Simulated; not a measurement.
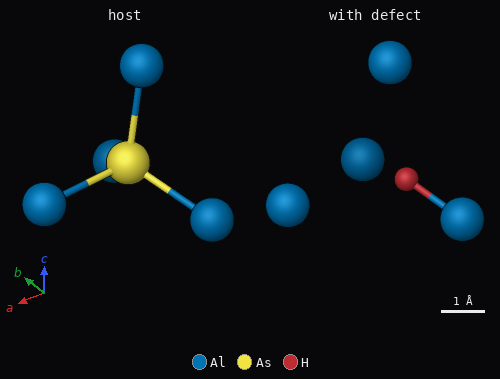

Left: perfect AlAs. Right: the same region with one point defect, after relaxing the atoms in a supercell of 64 sites. Style: ball-and-stick. Shown: the atoms within 3.3 Å of one point, from a free direction.

All numbers below come from DFT, PBEsol, PAW, plane waves. Set-up: plane-wave cutoff 420 eV; k-point mesh 1 × 1 × 1; mesh shifted by (0.25, 0.25, 0.25); collinear spin. Fermi-Dirac smearing of 0.01 eV. A uniform background neutralises the charged cell. The axes drawn are those of the host's conventional cell.

Which defect is it?

An arsenic atom is replaced by hydrogen.

The charge state of the cell is +1.

How does the lattice respond?

In the host the As atom has 4 Al at 2.46 Å; the H atom ends with 1 Al at 1.67 Å. Of the host's atoms, an aluminium atom moves furthest from its site, by 0.16 Å. The H atom itself moves 0.79 Å from where it was put. The cell's net moment is 1.00 μB.

Limits of the set-up: the cell is charged, on a uniform background, and energies carry no finite-size correction.

The PBEsol relaxation behind this (64 atoms in its input) took 7.5 s of wall time on one NVIDIA GB200 GPU, with 8 threads of Arm Neoverse V2. The machine was shared with other jobs. The program was a development build.
